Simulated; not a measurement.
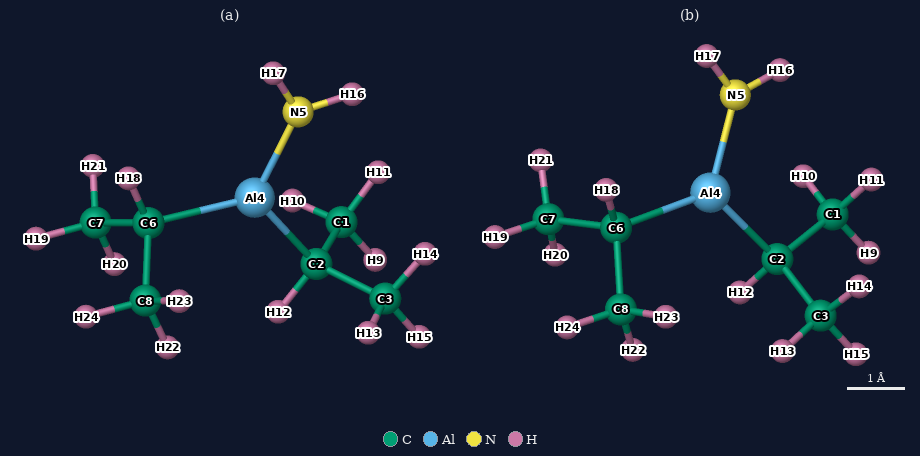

The structure of C6H16AlN before (left) and after (right) a relaxation, at one scale.

Style: ball-and-stick. Shown at a tilt.

The start comes from PBE-D4/def2-SVP.

The calculation used RKS PBE0-D4/def2-TZVP. (force threshold 0.005 eV/Å; at most 150 steps)

Question: Summarise the run.

Answer: The atom that moves furthest after the best rigid fit is H16 (1.18 Å). By element the largest moves are H 1.18 Å, N 0.87 Å, C 0.63 Å, Al 0.27 Å. Some distances before and after: Al4–N5 1.793 → 1.775 Å, C1–H10 1.111 → 1.094 Å, C1–H11 1.112 → 1.095 Å, Al4–C6 1.991 → 1.974 Å. Among the angles between lasting bonds that change: Al4–C6–C8 110.9° → 113.5°. Among other motions, groups turn about C2–Al4 by about 45°, Al4–C6 by about 25°. Over 34 accepted moves (36 points after the start) the energy falls by 10.7 kJ/mol. The largest force component goes from 0.65 to 0.003 eV/Å. The line search rejected the trial steps at points 15, 23 of the run, counted from 0.

Time and hardware: the PBE0-D4/def2-TZVP relaxation behind this (24 atoms in its input) took 57 s (wall time) on one NVIDIA H100 GPU, with 4 threads of AMD EPYC 7R13. The host and GPU were shared with other jobs. The program was a development build.
